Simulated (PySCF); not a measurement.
Geometry relaxation, with input and output: CH3F3GeS

The run: geometry relaxation of CH3F3GeS, SMILES F[C](F)(F)[GeH2][SH]. Method and program: PBE0-D3(BJ)/def2-SVP geometry optimisation, gas phase (PySCF 2.14.0).

It belongs to a series of runs on one base structure; here: H on Ge replaced by CF3.

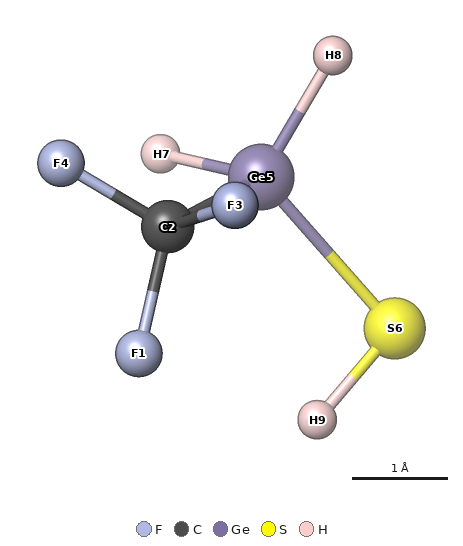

Fig. 1: The input geometry (ball-and-stick view, seen at a tilt; atoms are numbered from 1 in the order of the input). Sticks mark near contacts. Bond lengths as drawn: C–F 1.31 to 1.37 Å, C–Ge 2.02 Å, Ge–H 1.50 to 1.51 Å, Ge–S 2.19 Å and H–S 1.32 Å.

The input:
```
{"job": {"xc": "PBE0", "basis": "def2-SVP", "d3": "d3bj", "grid": 1, "shake": 0.01, "kind": "geom"}, "charge": 0, "multiplicity": 1}
F     -0.698480    -1.602830    -0.662880
C     -1.045090    -0.493260     0.061420
F     -1.351260    -0.929230     1.288400
F     -2.139920     0.002160    -0.462830
Ge     0.441870     0.880790     0.050450
S      2.359690    -0.157320     0.210790
H      0.271550     1.664240    -1.220060
H      0.243290     1.782670     1.246050
H      1.976160    -1.164370    -0.545070
```

The first line tells a small driver script what to run in PySCF; the rest is the geometry in Å.

Launch command:
```bash
OMP_NUM_THREADS=1 python <driver script> task.json out
```

What the program printed:
```
step   0  E = -2813.28604558  max force = 0.020875
step   1  E = -2813.28835573  max force = 0.007762
step   2  E = -2813.28891992  max force = 0.003102
step   3  E = -2813.28914837  max force = 0.001839
step   4  E = -2813.28928235  max force = 0.002259
step   5  E = -2813.28936617  max force = 0.002333
step   6  E = -2813.28947449  max force = 0.002958
step   7  E = -2813.28956661  max force = 0.002660
step   8  E = -2813.28962388  max force = 0.001036
step   9  E = -2813.28964022  max force = 0.000314
step  10  E = -2813.28964633  max force = 0.000378
optimisation converged
```

Trajectory as extended XYZ (Å, eV, eV/Å), 11 frames, from step=0 to step=10:
```
9
Properties=species:S:1:pos:R:3:forces:R:3 step=0 energy=-76553.41257
F    -0.6985   -1.6028   -0.6629   -0.1700   0.7279   0.3158
C    -1.0451   -0.4933    0.0614    1.0734  -0.9288   0.1681
F    -1.3513   -0.9292    1.2884    0.1354   0.0864  -0.0051
F    -2.1399    0.0022   -0.4628   -0.7871   0.3485  -0.4997
Ge    0.4419    0.8808    0.0505   -0.6031  -0.5122   0.1749
S     2.3597   -0.1573    0.2108    0.6660   0.5686   0.7048
H     0.2716    1.6642   -1.2201   -0.0204   0.2707  -0.6053
H     0.2433    1.7827    1.2461    0.0266   0.2009   0.3667
H     1.9762   -1.1644   -0.5451   -0.3208  -0.7622  -0.6203
9
Properties=species:S:1:pos:R:3:forces:R:3 step=1 energy=-76553.47543
F    -0.5477   -1.4411   -0.9033    0.0350  -0.2648   0.0030
C    -0.9962   -0.5417   -0.0176   -0.2638   0.3991  -0.2886
F    -1.2871   -1.1773    1.1121    0.0441  -0.0474   0.0157
F    -2.1454   -0.0496   -0.5228    0.1669  -0.0788   0.2308
Ge    0.3685    0.9132    0.1515    0.0061   0.1417  -0.0856
S     2.3309   -0.1041    0.3570   -0.1191  -0.2338  -0.1388
H     0.2371    1.7379   -1.1528    0.0524  -0.1061   0.1773
H     0.1404    1.7767    1.4021   -0.0206  -0.0762  -0.0695
H     1.9571   -1.1301   -0.4607    0.0990   0.2663   0.1557
9
Properties=species:S:1:pos:R:3:forces:R:3 step=2 energy=-76553.49079
F    -0.5769   -1.4661   -0.8983   -0.0334   0.0129  -0.0463
C    -1.0042   -0.5369   -0.0271   -0.1444   0.1033  -0.1562
F    -1.2811   -1.1624    1.1123    0.0420  -0.0223   0.1595
F    -2.1590   -0.0408   -0.5038    0.1459  -0.0588   0.0426
Ge    0.3723    0.9080    0.1418    0.0103  -0.0249  -0.0078
S     2.3293   -0.1103    0.3743   -0.0450  -0.0277   0.0217
H     0.2664    1.7376   -1.1465    0.0269  -0.0015  -0.0091
H     0.1261    1.7559    1.3921   -0.0286  -0.0105   0.0127
H     1.9849   -1.1013   -0.4794    0.0264   0.0296  -0.0170
9
Properties=species:S:1:pos:R:3:forces:R:3 step=3 energy=-76553.49700
F    -0.6088   -1.4725   -0.9049   -0.0484   0.0674   0.0178
C    -1.0121   -0.5327   -0.0314    0.0149  -0.0149  -0.0745
F    -1.2665   -1.1471    1.1232    0.0103  -0.0141   0.0444
F    -2.1676   -0.0310   -0.4869    0.0050  -0.0291   0.0089
Ge    0.3737    0.9000    0.1338    0.0176  -0.0467   0.0372
S     2.3212   -0.1253    0.3971   -0.0011   0.0518   0.0946
H     0.2963    1.7374   -1.1473    0.0140   0.0228  -0.0589
H     0.1052    1.7341    1.3874   -0.0078   0.0209   0.0229
H     2.0165   -1.0791   -0.5055   -0.0045  -0.0582  -0.0924
9
Properties=species:S:1:pos:R:3:forces:R:3 step=4 energy=-76553.50065
F    -0.6513   -1.4712   -0.9159   -0.0022   0.0721   0.0128
C    -1.0242   -0.5266   -0.0355    0.0803  -0.1162   0.0180
F    -1.2549   -1.1385    1.1287    0.0047   0.0017  -0.0095
F    -2.1843   -0.0198   -0.4625   -0.0935   0.0482  -0.0211
Ge    0.3775    0.8905    0.1293   -0.0082  -0.0230   0.0307
S     2.3107   -0.1493    0.4276   -0.0007   0.0259   0.0691
H     0.3355    1.7357   -1.1507    0.0027  -0.0014  -0.0311
H     0.0911    1.7172    1.3853    0.0163   0.0240  -0.0004
H     2.0577   -1.0541   -0.5409    0.0005  -0.0313  -0.0684
9
Properties=species:S:1:pos:R:3:forces:R:3 step=5 energy=-76553.50293
F    -0.6915   -1.4585   -0.9332   -0.0053   0.0390   0.0058
C    -1.0389   -0.5210   -0.0375    0.1200  -0.0931   0.0987
F    -1.2469   -1.1398    1.1296   -0.0174  -0.0010  -0.0763
F    -2.2036   -0.0013   -0.4335   -0.1028   0.0494  -0.0225
Ge    0.3802    0.8782    0.1293   -0.0205   0.0052   0.0115
S     2.2979   -0.1792    0.4575   -0.0038  -0.0114   0.0192
H     0.3703    1.7238   -1.1529   -0.0042  -0.0188  -0.0073
H     0.0891    1.7077    1.3833    0.0259   0.0204  -0.0108
H     2.1011   -1.0262   -0.5772    0.0080   0.0103  -0.0183
9
Properties=species:S:1:pos:R:3:forces:R:3 step=6 energy=-76553.50588
F    -0.7537   -1.4304   -0.9634    0.0287  -0.0270  -0.0318
C    -1.0616   -0.5129   -0.0371    0.0659  -0.0587   0.1521
F    -1.2467   -1.1564    1.1218   -0.0176   0.0099  -0.1024
F    -2.2309    0.0311   -0.3878   -0.0662   0.0702  -0.0094
Ge    0.3849    0.8583    0.1338   -0.0242   0.0286  -0.0086
S     2.2810   -0.2246    0.4956   -0.0006  -0.0348  -0.0347
H     0.4131    1.6955   -1.1553   -0.0114  -0.0325   0.0164
H     0.1026    1.7018    1.3810    0.0190   0.0073  -0.0154
H     2.1691   -0.9786   -0.6229    0.0064   0.0369   0.0337
9
Properties=species:S:1:pos:R:3:forces:R:3 step=7 energy=-76553.50838
F    -0.7978   -1.4023   -0.9898    0.0069  -0.0436  -0.0388
C    -1.0790   -0.5070   -0.0347    0.0197   0.0021   0.1368
F    -1.2576   -1.1779    1.1083   -0.0198   0.0104  -0.0859
F    -2.2463    0.0667   -0.3527   -0.0001   0.0271  -0.0033
Ge    0.3885    0.8404    0.1415   -0.0067   0.0310  -0.0150
S     2.2704   -0.2607    0.5193    0.0085  -0.0287  -0.0478
H     0.4365    1.6631   -1.1561   -0.0098  -0.0251   0.0207
H     0.1219    1.7004    1.3807    0.0013  -0.0053  -0.0110
H     2.2212   -0.9390   -0.6510    0.0000   0.0321   0.0445
9
Properties=species:S:1:pos:R:3:forces:R:3 step=8 energy=-76553.50994
F    -0.8263   -1.3826   -1.0067    0.0055  -0.0288  -0.0265
C    -1.0890   -0.5031   -0.0309   -0.0282   0.0185   0.0533
F    -1.2768   -1.1949    1.0954   -0.0022   0.0082  -0.0259
F    -2.2490    0.0974   -0.3336    0.0271   0.0093   0.0024
Ge    0.3929    0.8272    0.1497    0.0098   0.0044  -0.0083
S     2.2698   -0.2822    0.5295    0.0064  -0.0049  -0.0205
H     0.4456    1.6368   -1.1543   -0.0041  -0.0065   0.0085
H     0.1374    1.6984    1.3827   -0.0104  -0.0093  -0.0003
H     2.2530   -0.9133   -0.6662   -0.0038   0.0090   0.0173
9
Properties=species:S:1:pos:R:3:forces:R:3 step=9 energy=-76553.51039
F    -0.8300   -1.3801   -1.0087   -0.0061  -0.0069  -0.0047
C    -1.0898   -0.5018   -0.0296   -0.0131   0.0140   0.0034
F    -1.2856   -1.1964    1.0924   -0.0009   0.0005  -0.0008
F    -2.2442    0.1089   -0.3337    0.0162  -0.0023   0.0003
Ge    0.3954    0.8238    0.1525    0.0118  -0.0059  -0.0014
S     2.2741   -0.2842    0.5280    0.0002   0.0056  -0.0004
H     0.4443    1.6313   -1.1522    0.0002   0.0030   0.0012
H     0.1389    1.6948    1.3852   -0.0061  -0.0054   0.0040
H     2.2547   -0.9124   -0.6683   -0.0021  -0.0025  -0.0017
9
Properties=species:S:1:pos:R:3:forces:R:3 step=10 energy=-76553.51055
F    -0.8351   -1.3793   -1.0098   -0.0050   0.0052   0.0051
C    -1.0908   -0.5000   -0.0298    0.0000  -0.0013  -0.0194
F    -1.2912   -1.1947    1.0909    0.0005  -0.0011   0.0102
F    -2.2412    0.1171   -0.3345    0.0011   0.0015  -0.0008
Ge    0.3981    0.8213    0.1536    0.0048  -0.0072   0.0022
S     2.2771   -0.2865    0.5267   -0.0014   0.0056   0.0056
H     0.4461    1.6307   -1.1498    0.0016   0.0051  -0.0002
H     0.1392    1.6893    1.3878   -0.0009  -0.0020   0.0043
H     2.2555   -0.9141   -0.6696   -0.0006  -0.0058  -0.0071
```

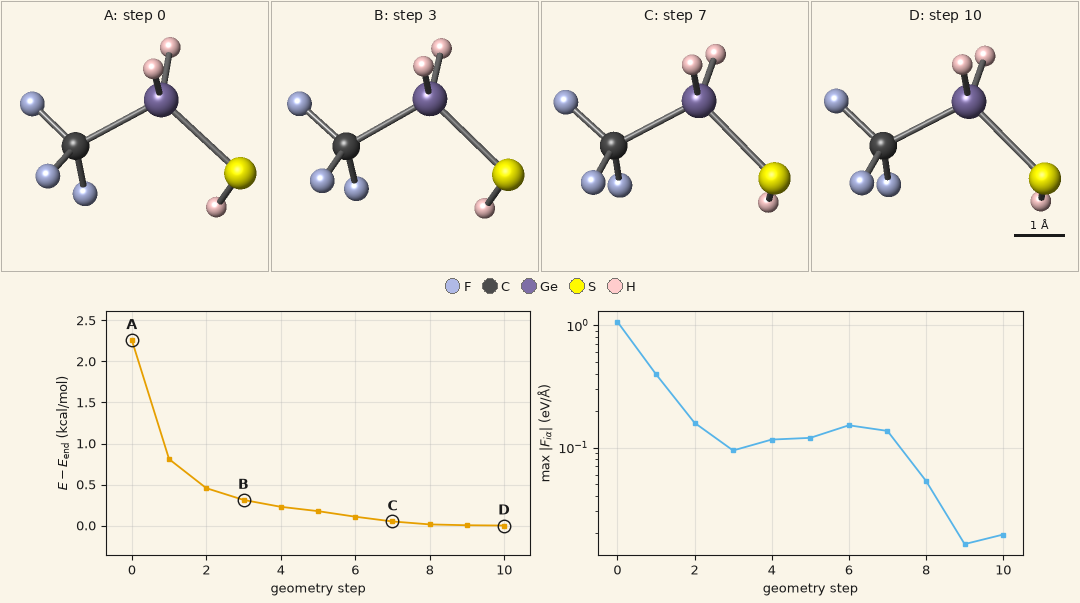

Fig. 2: Frames of the relaxation (ball-and-stick view, seen at a tilt) above the curves, on which the letters mark them (steps are counted from 0).

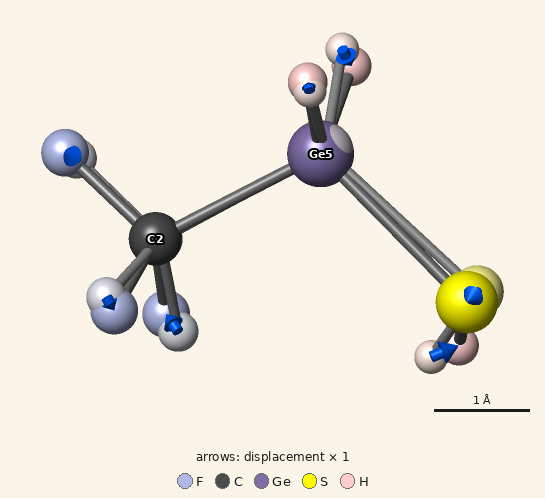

Fig. 3: Start (faint) and end (solid) with the displacements as blue arrows, at true length (ball-and-stick view, seen at a tilt). The two geometries are laid on each other by the best rigid fit. Over 10 geometry steps the energy falls by 2.26 kcal/mol. Largest force component: 1.1 eV/Å at the start, 0.019 eV/Å at the end. The largest move after the best rigid fit is that of H9, 0.32 Å. Largest moves by element: H 0.32 Å, S 0.27 Å, F 0.26 Å, Ge 0.06 Å, C 0.05 Å. Distances before and after: S6–H9 1.316 → 1.351 Å, Ge5–H7 1.502 → 1.535 Å, C2–F4 1.311 → 1.341 Å, F1–C2 1.370 → 1.341 Å. Among the angles that change: S6–Ge5–H8 109.9° → 106.9°, H7–Ge5–H8 110.1° → 113.0°. (Atoms are counted from 1 in the order of the input.)

Results in brief:

```tsv
quantity	value
outcome	converged
total energy	−2813.289646 hartree
dipole moment	1.56 D
point group	C1
hardware	1 CPU thread, shared host
wall time	72 s
peak memory	0.51 GiB
```

Hardware used: one thread of Arm Neoverse V1. The machine was shared with other jobs.
